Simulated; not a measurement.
## GaN (P6_3mc): zone-centre modes against carrier density

Aim: how far do free carriers move the optical modes of GaN (P6_3mc)?

Method: DFT LDA, scalar-relativistic, plane waves, PAW; PAW set soft_1.

The database entry behind the starting cell differs from later determinations by our own check (about 0.3 % short, ideal inner coordinate), so it need not match the best structure at ambient conditions.

## Step 1: Starting point

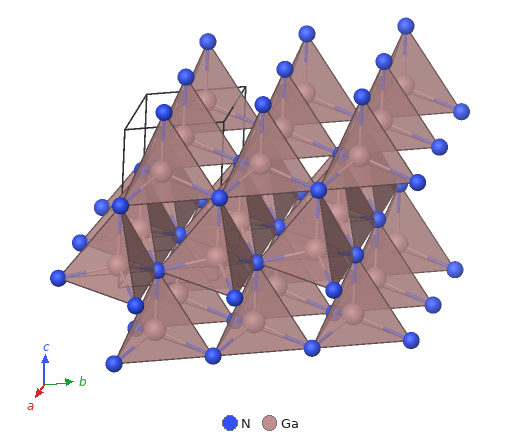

The starting structure, seen slightly off an axis (nitrogen blue, gallium pink). 3×3×1 cells are drawn. Some periodic images of atoms are drawn too.

## Step 2: Relaxation

The cell and atoms are relaxed, since residual forces and stress would shift the frequencies.

input.yaml reads:

```yaml
crystal:
  lattice:
    - [3.18, 0.0, 0.0]
    - [-1.59, 2.753960784, 0.0]
    - [0.0, 0.0, 5.166]
  atoms:
    - { symbol: "N", position: [0.33333333, 0.66666667, 0.375] }
    - { symbol: "N", position: [0.66666667, 0.33333333, 0.875] }
    - { symbol: Ga, position: [0.33333333, 0.66666667, 0.0] }
    - { symbol: Ga, position: [0.66666667, 0.33333333, 0.5] }
kpoints:
  mp_grid: { grid: [12, 12, 6] }
hamiltonian:
  xc: lda
  pseudopotentials: { kind: paw, paw: { folder: soft_1 }, xc_functional: pbe }
scf:
  occupations: { method: gaussian, width: 0.02 }
output:
  forces: true
  stress: true
  eigenvalues: true
  write_density: true
  write_potential: true
  elf: true
  volumetric_format: npy
relax:
  adjacent_minimum: "off"
  f_tol: 0.005
  max_steps: 80
  cell: { stress_tol: 0.05 }
```

Run with:

```console
> dft run input.yaml --threads 8 --pin off --max-ram 16384MiB --backend cpu --events-out ev --progress --plain --runs-dir out
```

Numbers of over 12 decimals in the logs are rounded to 6 here.

The log of the run:

```text
Engine: dft, x86_64-unknown-linux-gnu
Pseudopotentials: kind: paw
Pseudopotential: N, paw, valence charge 5, recommended cutoff 420 eV (normal), soft_1/N.paw
Pseudopotential: Ga, paw, valence charge 13, recommended cutoff 420 eV (normal), soft_1/Ga.paw
Functional definition: SPW92
  exchange = slater_x
  correlation = pw_c
Crystal: 4 atoms, lattice volume = 45.242 Å³
Basis set: ecut = 420 eV, 881 PW (Γ)
Bands: 22, of which v1, the nominal top of the filled ones, is band 18 counted from 1 (17 counted from 0)
Symmetry: 12 space group operations
Space group: P63mc (ITA 186), of the structure as read, at distance tolerance 3.6e-5 Å
k-points: 76 of 864 (time reversal used)
Non-local potential: N, projectors of the file, l = 0: 2, l = 1: 2, l = 2: 1
Non-local potential: Ga, projectors of the file, l = 0: 2, l = 1: 2, l = 2: 3, l = 3: 1
PAW form: soft (Blöchl's): semilocal exchange-correlation on the pseudo side does not see the compensation charge
PAW frozen core: N, regenerated for the run's functional, and the local potential with it (the file was generated under x = pbe(κ = 0.804, μ = 0.219515), c = pbe(β = 0.066725))
PAW frozen core: Ga, regenerated for the run's functional, and the local potential with it (the file was generated under x = pbe(κ = 0.804, μ = 0.219515), c = pbe(β = 0.066725))
PAW one-centre angular grid: N, 110 points (default); XC on 64 Gauss nodes
PAW one-centre angular grid: Ga, 590 points (default); XC on 64 Gauss nodes
Initial density: superposition of atomic densities (chi_scale 0.1, normalization cell, long waves kept (reshape's long-wave potential 0.00 eV rms))
Initial wavefunctions: pseudopotential atomic-orbital guess
Functional: x = slater, c = lda
SCF iter   1: F=—  HF=-8165.426054 eV  |F-HF|=—  |Δ(HF+E_count)|=         —  Δρ=1.04e-1  dr2=4.28e0  ethr=3.10e-3  ⟨swp⟩=4.8  Hψ=6801  notcnv=0
preconditioner: auto → Resta (q_TF=auto, 2.626 Å⁻¹)  ε∞=4.8  [insulator: Δε(μ)=2.819 eV  Ē_g=16.905 eV  σ=0.020 eV  W_gap=1.00  n_scr=22 (ndim 8)  ℏωp=33.1 eV  f_vac=0.000  D(μ)=0.00/eV (n_scr^D=0)  ε∞_Penn≈4.8]
SCF iter   2: F=—  HF=-8164.339999 eV  |F-HF|=—  |Δ(HF+E_count)|=    1.09e0  Δρ=4.45e-2  dr2=4.90e-1  ethr=3.10e-3  ⟨swp⟩=2.1  Hψ=3414  notcnv=0
SCF iter   3: F=—  HF=-8164.215907 eV  |F-HF|=—  |Δ(HF+E_count)|=   1.24e-1  Δρ=1.68e-2  dr2=9.81e-2  ethr=1.36e-3  ⟨swp⟩=2.0  Hψ=1992  notcnv=0
SCF iter   4: F=—  HF=-8164.182981 eV  |F-HF|=—  |Δ(HF+E_count)|=   3.29e-2  Δρ=2.76e-3  dr2=4.25e-3  ethr=2.72e-4  ⟨swp⟩=3.0  Hψ=3318  notcnv=0
SCF iter   5: F=—  HF=-8164.181310 eV  |F-HF|=—  |Δ(HF+E_count)|=   1.67e-3  Δρ=2.44e-3  dr2=1.47e-3  ethr=1.18e-5  ⟨swp⟩=2.0  Hψ=3334  notcnv=0
SCF iter   6: F=—  HF=-8164.181532 eV  |F-HF|=—  |Δ(HF+E_count)|=   2.22e-4  Δρ=6.82e-4  dr2=1.51e-4  ethr=4.08e-6  ⟨swp⟩=2.2  Hψ=2619  notcnv=0
SCF iter   7: F=—  HF=-8164.181534 eV  |F-HF|=—  |Δ(HF+E_count)|=   2.59e-6  Δρ=1.14e-4  dr2=6.07e-6  ethr=4.19e-7  ⟨swp⟩=2.4  Hψ=2829  notcnv=0
SCF iter   8: F=—  HF=-8164.181534 eV  |F-HF|=—  |Δ(HF+E_count)|=   1.71e-7  Δρ=1.36e-5  dr2=7.22e-8  ethr=2.78e-10  ⟨swp⟩=6.1  Hψ=11093  notcnv=0
SCF iter   9: F=-8164.181534 eV  HF=-8164.181534 eV  |F-HF|=7.09e-11  |Δ(HF+E_count)|=   3.34e-8  Δρ=1.50e-6  dr2=8.90e-10  ethr=2.01e-10  ⟨swp⟩=4.5  Hψ=9272  notcnv=0
SCF 1 converged in 9 iterations: F = -8164.181534 eV  dr2 = 8.90e-10
  greatest PAW one-centre occupation: 0.996 electrons in one spin orbital (limit 2), on the Ga atom at site 3 (counted from 0), in its partial waves of l = 2
relax step   1: F+E_penalty+E_count = -8164.18153433 eV  Δ(F+E_penalty+E_count) = +0.000e0 eV  max|allowed force component| = 1.258e-1 eV/Å  Δτ_max = 0.0000 Å  P = -4.473 GPa  Ω = 45.242 Å³  (9 SCF iters, dr2 threshold 1.00e-7 eV, accepted)
Crystal: 4 atoms, lattice volume = 44.617 Å³
Basis set: ecut = 420 eV, 869 PW (Γ)
Initial density: handed on by an earlier stage of this run
Initial wavefunctions: those handed on with the density
iter 1 solved again at ethr=9.52e-6 eV; its pass at ethr=3.10e-3 eV (dr2=3.43e-3 eV) is discarded
SCF iter   1: F=—  HF=-8164.197384 eV  |F-HF|=—  |Δ(HF+E_count)|=         —  Δρ=2.80e-3  dr2=3.72e-3  ethr=9.52e-6  ⟨swp⟩=2.2  Hψ=8491  notcnv=0
preconditioner: auto → Resta (q_TF=auto, 2.632 Å⁻¹)  ε∞=5.0  [insulator: Δε(μ)=2.088 eV  Ē_g=16.673 eV  σ=0.020 eV  W_gap=1.00  n_scr=22 (ndim 8)  ℏωp=33.4 eV  f_vac=0.005  D(μ)=0.00/eV (n_scr^D=0)  ε∞_Penn≈5.0]
SCF iter   2: F=—  HF=-8164.196332 eV  |F-HF|=—  |Δ(HF+E_count)|=   1.05e-3  Δρ=6.25e-4  dr2=1.74e-4  ethr=9.52e-6  ⟨swp⟩=2.0  Hψ=2417  notcnv=0
SCF iter   3: F=—  HF=-8164.196297 eV  |F-HF|=—  |Δ(HF+E_count)|=   3.51e-5  Δρ=3.42e-4  dr2=5.04e-5  ethr=4.84e-7  ⟨swp⟩=1.0  Hψ=1672  notcnv=0
SCF iter   4: F=—  HF=-8164.196287 eV  |F-HF|=—  |Δ(HF+E_count)|=   1.04e-5  Δρ=4.92e-5  dr2=1.08e-6  ethr=1.40e-7  ⟨swp⟩=2.3  Hψ=3064  notcnv=0
SCF iter   5: F=-8164.196286 eV  HF=-8164.196286 eV  |F-HF|=9.47e-8  |Δ(HF+E_count)|=   4.56e-7  Δρ=3.98e-5  dr2=3.48e-7  ethr=1.11e-9  ⟨swp⟩=9.0  Hψ=14232  notcnv=0
SCF 2 converged in 5 iterations: F = -8164.196286 eV  dr2 = 3.48e-7
  greatest PAW one-centre occupation: 0.996 electrons in one spin orbital (limit 2), on the Ga atom at site 2 (counted from 0), in its partial waves of l = 2
relax step   2: F+E_penalty+E_count = -8164.19628615 eV  Δ(F+E_penalty+E_count) = -1.475e-2 eV  max|allowed force component| = 9.265e-2 eV/Å  Δτ_max = 0.0002 Å  P = -1.823 GPa  Ω = 44.617 Å³  energy of the carried Pulay correction = +1.463e-3 eV  (5 SCF iters, dr2 threshold 4.00e-7 eV, accepted)
Crystal: 4 atoms, lattice volume = 44.186 Å³
Basis set: ecut = 420 eV, 845 PW (Γ)
iter 1 solved again at ethr=5.02e-6 eV; its pass at ethr=3.10e-3 eV (dr2=1.81e-3 eV) is discarded
SCF iter   1: F=—  HF=-8164.200772 eV  |F-HF|=—  |Δ(HF+E_count)|=         —  Δρ=2.05e-3  dr2=1.94e-3  ethr=5.02e-6  ⟨swp⟩=2.2  Hψ=8403  notcnv=0
preconditioner: auto → Resta (q_TF=auto, 2.637 Å⁻¹)  ε∞=5.0  [insulator: Δε(μ)=2.149 eV  Ē_g=16.742 eV  σ=0.020 eV  W_gap=1.00  n_scr=22 (ndim 8)  ℏωp=33.5 eV  f_vac=0.005  D(μ)=0.00/eV (n_scr^D=0)  ε∞_Penn≈5.0]
SCF iter   2: F=—  HF=-8164.200219 eV  |F-HF|=—  |Δ(HF+E_count)|=   5.53e-4  Δρ=4.91e-4  dr2=1.02e-4  ethr=5.02e-6  ⟨swp⟩=2.0  Hψ=2419  notcnv=0
SCF iter   3: F=—  HF=-8164.200199 eV  |F-HF|=—  |Δ(HF+E_count)|=   1.93e-5  Δρ=2.56e-4  dr2=2.73e-5  ethr=2.83e-7  ⟨swp⟩=1.3  Hψ=2089  notcnv=0
SCF iter   4: F=—  HF=-8164.200195 eV  |F-HF|=—  |Δ(HF+E_count)|=   4.42e-6  Δρ=5.00e-5  dr2=1.04e-6  ethr=7.58e-8  ⟨swp⟩=2.3  Hψ=3064  notcnv=0
SCF iter   5: F=-8164.200194 eV  HF=-8164.200194 eV  |F-HF|=5.82e-8  |Δ(HF+E_count)|=   7.36e-7  Δρ=3.24e-5  dr2=2.59e-7  ethr=1.11e-9  ⟨swp⟩=9.0  Hψ=14187  notcnv=0
SCF 3 converged in 5 iterations: F = -8164.200194 eV  dr2 = 2.59e-7
relax step   3: F+E_penalty+E_count = -8164.20019421 eV  Δ(F+E_penalty+E_count) = -3.908e-3 eV  max|allowed force component| = 3.441e-2 eV/Å  Δτ_max = 0.0019 Å  P = +0.135 GPa  Ω = 44.186 Å³  energy of the carried Pulay correction = +2.485e-3 eV  (5 SCF iters, dr2 threshold 4.00e-7 eV, accepted)
[...]
relax step   4: F+E_penalty+E_count = -8164.20023456 eV  Δ(F+E_penalty+E_count) = -4.034e-5 eV  max|allowed force component| = 1.763e-2 eV/Å  Δτ_max = 0.0007 Å  P = +0.057 GPa  Ω = 44.203 Å³  energy of the carried Pulay correction = +2.443e-3 eV  (3 SCF iters, dr2 threshold 2.25e-7 eV, accepted)
[...]
relax step   5: F+E_penalty+E_count = -8164.20023220 eV  Δ(F+E_penalty+E_count) = +2.358e-6 eV  max|allowed force component| = 2.567e-4 eV/Å  Δτ_max = 0.0008 Å  P = -0.001 GPa  Ω = 44.216 Å³  energy of the carried Pulay correction = +2.413e-3 eV  (4 SCF iters, dr2 threshold 4.05e-8 eV, accepted)
[...]
relax step   6: F+E_penalty+E_count = -8164.19805627 eV  Δ(F+E_penalty+E_count) = +2.176e-3 eV  max|allowed force component| = 2.204e-4 eV/Å  Δτ_max = 0.0000 Å  P = -0.074 GPa  Ω = 44.216 Å³  stress off target by 7.86e-2 GPa  SCF on the basis re-selected at this cell (its energy is not comparable with the rows above)  (6 SCF iters)
[...]
relax step   7: F+E_penalty+E_count = -8164.19809793 eV  Δ(F+E_penalty+E_count) = -4.166e-5 eV  max|allowed force component| = 2.181e-5 eV/Å  Δτ_max = 0.0000 Å  P = -0.001 GPa  Ω = 44.200 Å³  energy of the carried Pulay correction = +3.788e-5 eV  (4 SCF iters, dr2 threshold 1.54e-8 eV, accepted)
iter 1 solved again at ethr=1.68e-8 eV; its pass at ethr=3.10e-3 eV (dr2=6.06e-6 eV) is discarded
SCF iter   1: F=—  HF=-8164.198047 eV  |F-HF|=—  |Δ(HF+E_count)|=         —  Δρ=2.82e-6  dr2=1.25e-9  ethr=1.68e-8  ⟨swp⟩=3.0  Hψ=12143  notcnv=0
preconditioner: auto → Resta (q_TF=auto, 2.637 Å⁻¹)  ε∞=5.0  [insulator: Δε(μ)=2.134 eV  Ē_g=16.735 eV  σ=0.020 eV  W_gap=1.00  n_scr=22 (ndim 8)  ℏωp=33.5 eV  f_vac=0.006  D(μ)=0.00/eV (n_scr^D=0)  ε∞_Penn≈5.0]
SCF iter   2: F=—  HF=-8164.198047 eV  |F-HF|=—  |Δ(HF+E_count)|=   6.69e-7  Δρ=1.95e-6  dr2=6.50e-10  ethr=3.46e-12  ⟨swp⟩=2.1  Hψ=3091  notcnv=0
SCF iter   3: F=—  HF=-8164.198047 eV  |F-HF|=—  |Δ(HF+E_count)|=  2.73e-11  Δρ=9.80e-7  dr2=1.65e-10  ethr=1.81e-12  ⟨swp⟩=2.1  Hψ=2527  notcnv=0
SCF iter   4: F=-8164.198047 eV  HF=-8164.198047 eV  |F-HF|=1.36e-11  |Δ(HF+E_count)|=  4.64e-11  Δρ=4.35e-7  dr2=3.04e-11  ethr=1.00e-12  ⟨swp⟩=4.0  Hψ=7337  notcnv=0
SCF 8 converged in 4 iterations: F = -8164.198047 eV  dr2 = 3.04e-11
relax step   8: F+E_penalty+E_count = -8164.19804674 eV  Δ(F+E_penalty+E_count) = +5.120e-5 eV  max|allowed force component| = 1.990e-5 eV/Å  Δτ_max = 0.0000 Å  P = -0.002 GPa  Ω = 44.200 Å³  stress off target by 2.63e-3 GPa  SCF on the basis re-selected at this cell (its energy is not comparable with the rows above)  (4 SCF iters)
basis re-selected at this cell: Δ(F+E_penalty+E_count) = +5.120e-5 eV, ΔP = -0.001 GPa vs the last step (what re-selecting the basis moved, of the pressure what is left beyond the Pulay correction that the steps carried, after the strain that the cell walked since its last selection, with what the two solves' SCF thresholds leave and, on support functions, any second-order correction that the steps lacked; it is no m [...]
SCF converged after 4 iterations
Free energy (F): -8164.198047 eV
Harris-Foulkes:  -8164.198047 eV  (|F-HF|=1.36e-11)
Internal energy: -8164.198047 eV  (E = F + TS)
E sigma→0 (E₀):  -8164.198047 eV
Fermi energy:    10.895018 eV
--- Per-component energies (eV) ---
  E_band       = -9.233499
  E_kinetic    = 483.747217
  E_local      = -2787.192130  (includes V_loc(G=0)·N_el)
  E_nonlocal   = -103.463403
  E_hartree    = 1770.399798
  E_xc         = -243.693827
  E_vxc        = -262.890756  (∫ρ·V_xc dr)
  E_paw        = -4078.923738  (= ΣΔE_a)
  E_vpaw       = -880.235392  (= ΣTr[D̂ρ^β])
  E_aug_tail   = 0.001302  (compensation charges beyond the density's cutoff)
  E_ewald      = -3208.690316
  E_core_change = 3.617051  (= ΣΔE_core)
  E_smearing   = -0.000000  (= −TS)
  E_closure    = 0.000000  (closes the sum)
  Σ components = -8164.198047   (vs F -8164.198047, Δ=0.00e0)
--- Forces (eV/Å), atoms counted from 1 ---
  atom   1  N      0.00000000     0.00000000     0.00001890
  atom   2  N      0.00000000    -0.00000000     0.00001890
  atom   3  Ga     0.00000000    -0.00000000    -0.00002091
  atom   4  Ga     0.00000000     0.00000000    -0.00002091
  max |Σ_I F_I| component: 4.02e-6 eV/Å
--- Stress (GPa, compression-positive) ---
       -0.002626      -0.000000      -0.000000
       -0.000000      -0.002626       0.000000
       -0.000000       0.000000       0.000550
  P = ⅓ Tr σ = -0.0016 GPa (-0.016 kbar)
--- Band table (eV; the first three rows and the last of 76) ---
  k-point 0: bands = [... 14 lower, 8.7434, 9.7748, 9.8278, 9.8278, 11.9621, 14.2038, 19.0454, 19.7429]
  k-point 1: bands = [... 14 lower, 8.8127, 8.9829, 9.7516, 9.7516, 12.6105, 14.2604, 18.8514, 19.7757]
  k-point 2: bands = [... 14 lower, 9.0042, 9.0042, 9.5466, 9.5466, 13.5878, 14.3578, 18.4439, 18.8542]
  k-point 75: bands = [... 14 lower, 5.4096, 5.4096, 8.2630, 8.2630, 16.3163, 16.3163, 17.0845, 17.0845]
--- Relaxed structure (6 steps of the walk, 6 accepted, 2 SCFs on fresh bases) ---
  F+E_penalty+E_count = -8164.19804674 eV   max|allowed force component| = 1.990e-5 eV/Å   (the final SCF, on the basis selected at the relaxed cell)
  cell:  # Å, volume = 44.2004 Å³
    - [3.151650, 5.245850002780551e-19, -5.842758409093111e-18]
    - [-1.575825, 2.729409, 2.921379204546554e-18]
    - [-9.491726396718286e-18, 0, 5.138303]
  atoms:
    - { symbol: N, position: [0.333333, 0.666667, 0.375699] }
    - { symbol: N, position: [0.666667, 0.333333, 0.875699] }
    - { symbol: Ga, position: [0.333333, 0.666667, -0.000699071] }
    - { symbol: Ga, position: [0.666667, 0.333333, 0.499301] }
```

Run time: 10 s. Hardware: 8 threads of Intel Xeon at 2.70GHz, shared host; peak memory 0.54 GiB.

Step by step:

| step | energy less that of the first step (eV) | largest force component (eV/Å) | pressure (GPa) | volume (Å³) |
| --- | --- | --- | --- | --- |
| 1 | 0.0000 | 0.1258 | -4.47 | 45.24 |
| 2 | -0.0148 | 0.0926 | -1.82 | 44.62 |
| 3 | -0.0187 | 0.0344 | 0.13 | 44.19 |
| 4 | -0.0187 | 0.0176 | 0.06 | 44.20 |
| 5 | -0.0187 | 0.0003 | 0.00 | 44.22 |
| 6* | -0.0165 | 0.0002 | -0.07 | 44.22 |
| 7 | -0.0166 | 0.0000 | 0.00 | 44.20 |
| 8* | -0.0165 | 0.0000 | 0.00 | 44.20 |

Relaxation steps marked * repeat the geometry before them on a plane-wave basis chosen anew for their cell, so energy and pressure can jump there.

The run keeps the 12 symmetry operations that it works with, so distortions that break them were not tested.

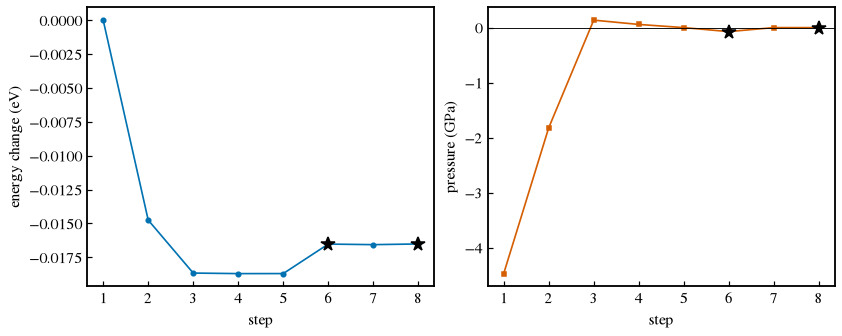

Energy and pressure along the relaxation. Stars mark steps on a basis chosen anew.

| conventional cell, symmetrised | before | after | change |
| --- | --- | --- | --- |
| a (Å) | 3.180 | 3.152 | -0.9 % |
| b (Å) | 3.180 | 3.152 | -0.9 % |
| c (Å) | 5.166 | 5.138 | -0.5 % |
| volume (Å³/atom) | 11.31 | 11.05 | -2.3 % |

Final coordinates:

```
N Ga
1.0
     3.15165    0.00000    0.00000
    -1.57582    2.72941    0.00000
     0.00000    0.00000    5.13830
N Ga
2 2
Direct
  0.33333 0.66667 0.37570
  0.66667 0.33333 0.87570
  0.33333 0.66667 0.99930
  0.66667 0.33333 0.49930
```

This step gave:

| Item | Value |
| --- | --- |
| pressure | -0.001567 GPa |
| gap on the k-mesh | 2.134 eV |
| volume per atom | 11.05 Å³ |

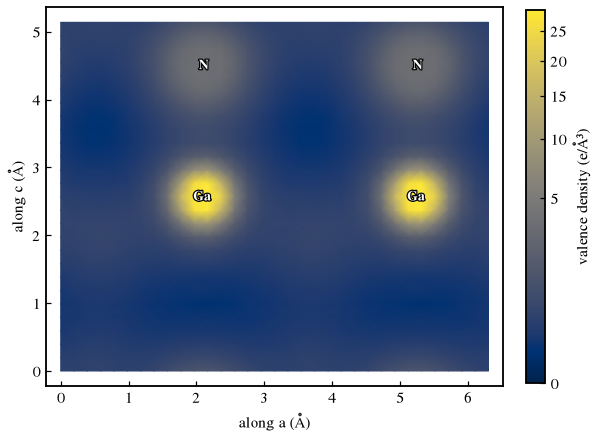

Valence density in the ac plane at fractional y = 0.333, with atoms of N and Ga within 0.2 Å of it. It is the smooth field of the valence electrons, not physical close to the nuclei. The colour scale is stretched toward low values.

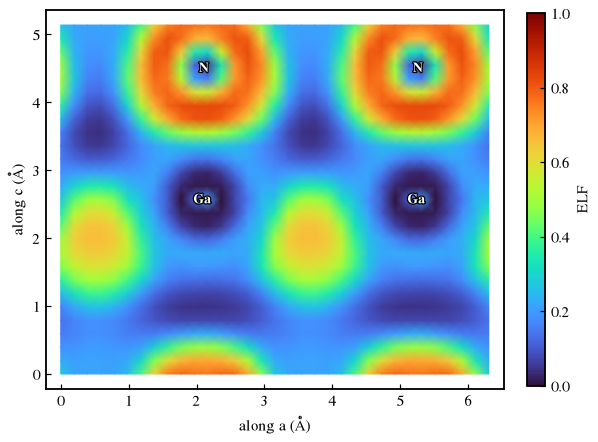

ELF in the ac plane at fractional y = 0.333, with atoms of N and Ga within 0.2 Å of it. It is the smooth field of the valence electrons, not physical close to the nuclei.

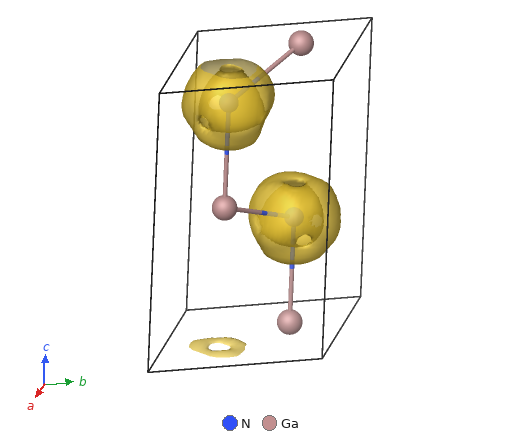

Surface of ELF = 0.77.

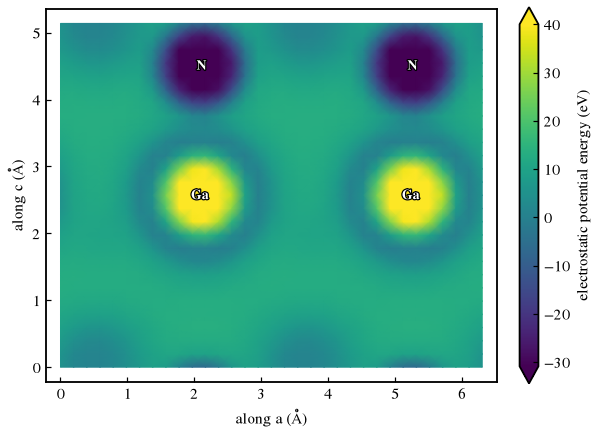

Electrostatic potential energy in the ac plane at fractional y = 0.333, with atoms of N and Ga within 0.2 Å of it. With pseudopotentials it is smooth inside the atoms' cores, unlike the true potential.

In this step the volume went from 11.31 to 11.05 Å³/atom.

## Step 3: Tight relaxation

Phonons need small forces and stress, so the relaxation is finished with tight tolerances on 12×12×6 k points.

input.yaml reads:

```yaml
crystal:
  lattice:
    - [3.1516497502, 0.0, 0.0]
    - [-1.5758248751, 2.7294087475, 0.0]
    - [0.0, 0.0, 5.1383029428]
  atoms:
    - { symbol: "N", position: [0.3333333333, 0.6666666667, 0.375699071] }
    - { symbol: "N", position: [0.6666666667, 0.3333333333, 0.875699071] }
    - { symbol: Ga, position: [0.3333333333, 0.6666666667, -0.000699071] }
    - { symbol: Ga, position: [0.6666666667, 0.3333333333, 0.499300929] }
kpoints:
  mp_grid: { grid: [12, 12, 6] }
hamiltonian:
  xc: lda
  pseudopotentials: { kind: paw, paw: { folder: soft_1 }, xc_functional: pbe }
scf:
  occupations: { method: fixed }
output:
  forces: true
  stress: true
  eigenvalues: true
relax:
  adjacent_minimum: "off"
  f_tol: 0.001
  max_steps: 60
  cell: { stress_tol: 0.01 }
```

The log of the run:

```text
[...]
Crystal: 4 atoms, lattice volume = 44.200 Å³
Basis set: ecut = 420 eV, 845 PW (Γ)
Bands: 22, of which v1, the nominal top of the filled ones, is band 18 counted from 1 (17 counted from 0)
Symmetry: 12 space group operations
[...]
k-points: 76 of 864 (time reversal used)
[...]
--- Relaxed structure (1 steps of the walk, 1 accepted, 1 SCFs on fresh bases) ---
[...]
cell:  # Å, volume = 44.2004 Å³
    - [3.151650, 0.0, 0.0]
    - [-1.575825, 2.729409, 0.0]
    - [0.0, 0.0, 5.1383029428]
  atoms:
    - { symbol: N, position: [0.333333, 0.666667, 0.375699] }
    - { symbol: N, position: [0.666667, 0.333333, 0.875699] }
    - { symbol: Ga, position: [0.333333, 0.666667, -0.000699071] }
    - { symbol: Ga, position: [0.666667, 0.333333, 0.499301] }
[key lines of the parts left out:]
SCF converged after 5 iterations
Free energy (F): -8164.198047 eV
Fermi energy:    9.827781 eV
P = ⅓ Tr σ = -0.0016 GPa (-0.016 kbar)
```

The job ended after 2.8 s (8 threads; peak memory 0.51 GiB).

Little changed from the start: no atom moved by 0.005 Å and no cell edge by 0.1 %.

The largest force component left is 0.020 meV/Å and the pressure is -0.002 GPa, within the tolerances set. The cell now holds 11.05 Å³/atom.

[end of part 1 of 2]

[Logs are printed without paths, hosts, clocks, repeated set-up lines and the standing remarks that a program may print on its own settings, such as how far it seeks lower states.]

[Hosts, paths, dates, database ids (printed as entryN), source tags and the programs' standing remarks are cut or masked in the printed files.]
